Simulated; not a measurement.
# Ionisation energy of five layers of 1T-MgCl₂

Five layers of 1T-MgCl₂ between vacuum on both sides (PBE-D3(BJ), 18 × 18 k-points in the plane). The curve is the electrostatic potential energy of an electron, averaged over planes parallel to the surface; zero is the valence edge.

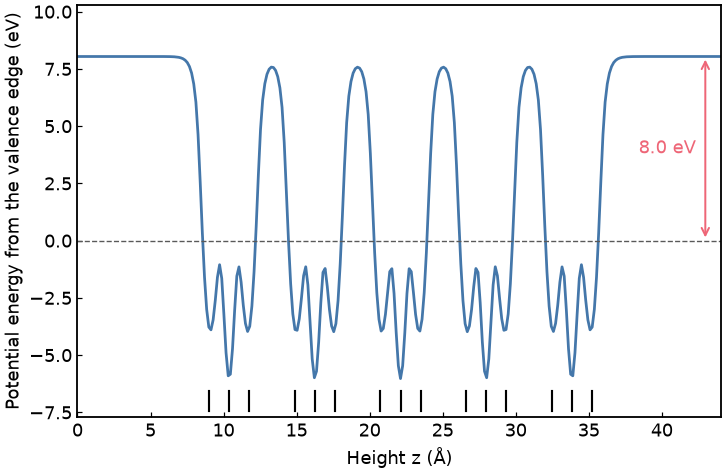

Away from the layers the potential is flat, and its height above the valence edge is the ionisation energy: 8.0 eV on both faces. The ticks at the foot mark the 15 atomic layers, 26.2 Å from the first to the last. Near the atoms the curve depends on how their cores are smoothed; only its flat parts count here. PBE puts the valence edge too high as a rule, so measured ionisation energies tend to be larger.

Unless a measurement is named, the values are calculated.

Run time: 68 s on 4 threads of Arm Neoverse V2, shared host (SCF, bands and DOS, PBE-D3(BJ), MgCl2, 15 atoms, k-mesh 18×18×1, cutoff 420 eV).
